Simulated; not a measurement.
# 1T-VF₂ bilayer: how its atoms lie

1T-VF₂ bilayer; a = 3.295 Å in the plane. The picture shows the structure after relaxing cell and atoms with PBE+U with D3(BJ) dispersion.

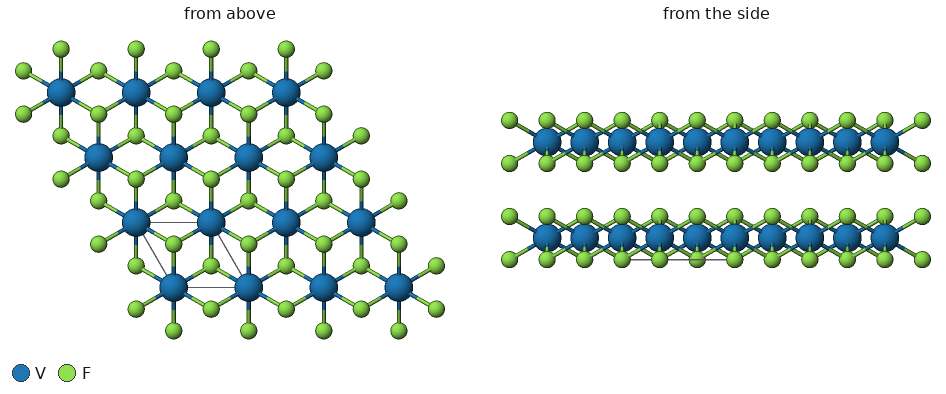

Two layers lie on one another. The gap between them, from the highest nuclei of one to the lowest of the next, measures 2.33 Å, and no bonds cross it. The closest atoms on its two sides are 3.01 Å apart. Each V has six F neighbours, 2.12–2.13 Å away.

Run time: 2.9 min on 4 threads of Intel Xeon Platinum 8559C (Emerald Rapids), shared host (cell relaxation, PBE+U-D3(BJ), spin-polarised, VF2, 6 atoms, k-mesh 12×12×1, cutoff 420 eV).
